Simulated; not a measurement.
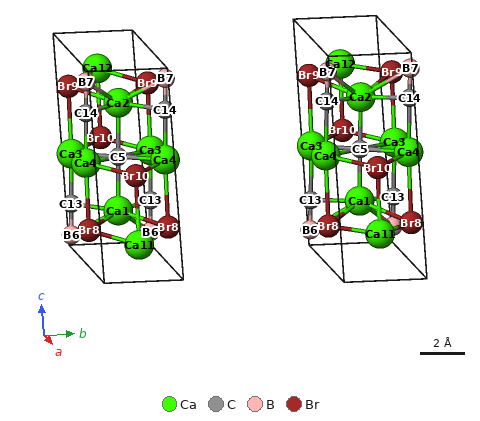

Two geometries of a crystal of Ca$_{6}$B$_{2}$C$_{3}$Br$_{3}$ (a generated structure, set up in P2/m), drawn at one scale. One is the start of a relaxation, the other its converged end. The picture is a ball-and-stick view of the cell of the calculation, seen slightly off an axis.

These are results of an electronic-structure code, DFT, PAW plane waves, PBE, not measurements. Settings: plane-wave cutoff 420 eV; k-point mesh 3 × 5 × 2; occupations fermi dirac; smearing width 0.1 eV; no spin polarisation; cell and atoms relaxed; force threshold 0.03 eV/Å; at most 40 steps.

Which one is relaxed?

Answer. The right one is the relaxed one. The start is a swapped structure. The largest moves relative to the cell, 0.38 Å, are those of Ca11 and Ca12. Ca12 goes along [1 0 −3]. Largest moves by element: Ca 0.38 Å, B 0.32 Å, C 0.18 Å, Br 0.11 Å. The drawn cell changes as follows: a 8.279 → 8.239 Å (−0.5 %), b 3.685 → 3.856 Å (+4.6 %), c 9.837 → 10.448 Å (+6.2 %), β 112.5° → 110.6°; the volume changes by +12.1 %. Some distances before and after: B6–Ca12 2.831 → 3.462 Å, Ca1–B6 2.898 → 3.177 Å, Ca3–C13 2.337 → 2.602 Å, Ca3–Br9 3.080 → 3.221 Å. Among the angles between lasting bonds that change: B7–B6–C13 138.8° → 168.0°, B7–B6–Ca11 81.2° → 103.6°, Ca1–C13–Ca11 165.9° → 178.0°. The space group stays P2/m (No. 10). After 13 accepted moves (16 points after the start) the energy has fallen by 92.5 meV per atom. The largest force component goes from 2.6 to 0.018 eV/Å. The pressure goes from 4.48 to −0.01 GPa. The line search rejected the trial step at point 6 of the run. The SCF was repeated twice at an unchanged geometry on a basis and grid sized afresh for the cell, which shifted the energy by 1.9 meV per atom at most. The run took 89 s on 2 threads of Intel(R) Xeon(R) 6975P-C (Granite Rapids), with other jobs on the host, peak memory 0.75 GiB.
